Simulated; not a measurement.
**C$_{3}$H$_{2}$Zn: density, localisation and related maps**

Input file:

```
crystal:
  periodic: [false, false, false]
  atoms:
    - symbol: C
      position_ang: [-1.262441, 1.273834, 0.102969]
    - symbol: C
      position_ang: [-1.522283, -0.005943, -0.189045]
    - symbol: C
      position_ang: [-1.985850, -1.173011, -0.477033]
    - symbol: Zn
      position_ang: [-0.590181, -2.610013, -0.644213]
    - symbol: H
      position_ang: [-1.069453, 2.011004, -0.684522]
    - symbol: H
      position_ang: [-1.243246, 1.630256, 1.139020]
basis:
  gaussian:
    orbitals: def2-TZVPD
hamiltonian:
  xc: {name: PBE0}
output: {forces: true, orbitals: {seedname: orbitals}}
```

Run with:

```sh
dft run input.yaml --threads 2 --pin off --max-ram 4350MiB --events-out events.jsonl --progress --plain --runs-dir runs
```

Geometry: B3LYP-D3(BJ)/def2-SVP.

Computed with isolated molecule in a Gaussian basis; Kohn-Sham density functional theory, functional PBE0.

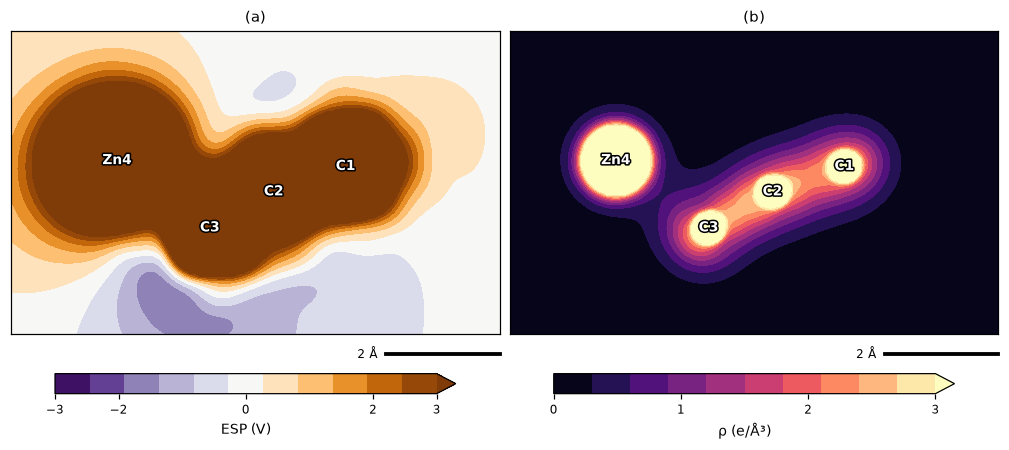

Figure 1. (a) molecular electrostatic potential; (b) electron density on the plane of atoms C2, C3 and Zn4.

Describe what can be read from this map.

Atoms in the plane: C and Zn.
C–C (1.29 Å): ρ at the midpoint is about 2.5 e/Å³.
C–Zn (2.01 Å): the density is about 0.58 e/Å³ at the midpoint.
C–C (1.34 Å): the density is about 2.3 e/Å³ at the midpoint.
In this plane, outside the dense part of the molecule, the potential is most negative (−1.9 V) near C3.

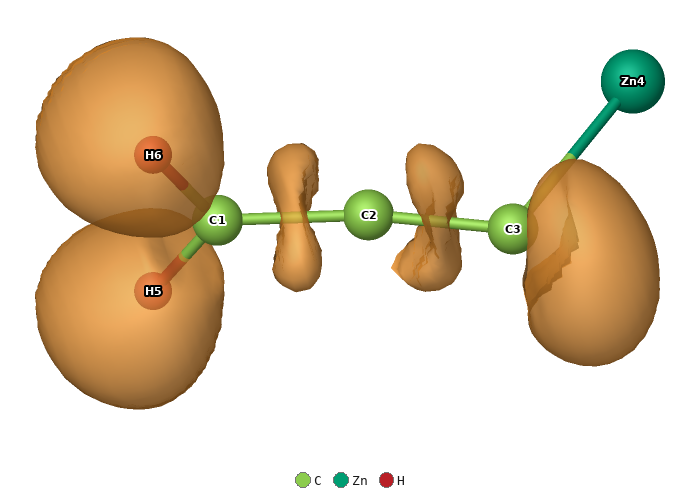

Figure 2. Isosurface of the electron localisation function at 0.85 (orange), seen at an oblique angle. Core shells and regions of very low density are left out.

Identify the bonds, lone pairs and shells in this picture.

The surface consists of two regions between bonded C–C atoms (shared pairs), two regions around hydrogen nuclei and one lobe on C, pointing away from the bonds (lone pairs). Along the contacts the grid gives the following. C–C (1.29 Å): the ELF peaks at about 0.90 between the atoms; a short, multiple covalent bond. C–Zn (2.01 Å): the ELF peaks at about 0.80 in the valence shell of C, 0.7 Å from its nucleus, and is about 0.30 at the midpoint.

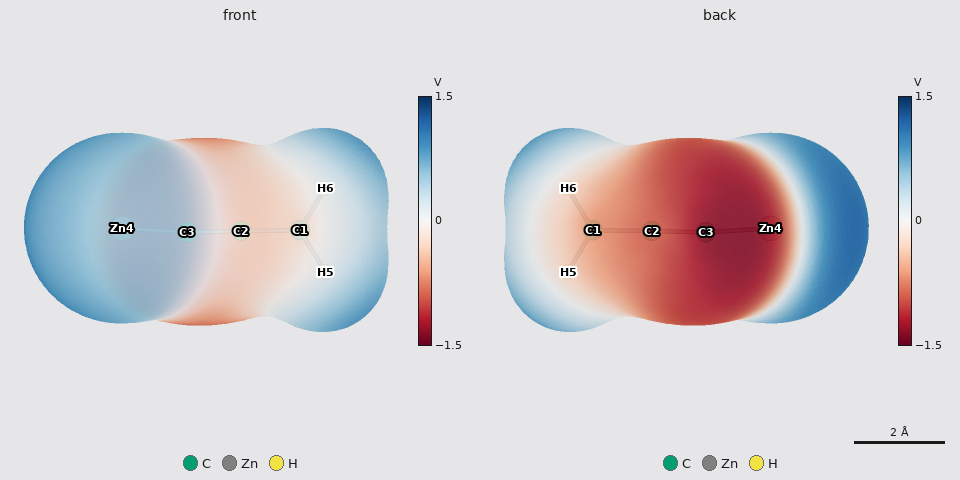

Figure 3. The molecular electrostatic potential painted on the density surface at 0.001 e/bohr³, seen from the front and from behind; red is negative and blue positive.

Which sites attract a positive test charge, and which a negative one?

A positive charge is drawn to the negative regions and a negative charge to the positive ones. The most negative region (about −1.3 V) lies over C3, the most positive (about +1.2 V) over Zn4.

What dipole moment does the calculation give?

Its dipole moment is 1.99 D.

The run behind this (6 atoms in its input) needed 5.4 s of wall time on 2 threads of Arm Neoverse V2. The host was shared with other jobs. The program was a development build.
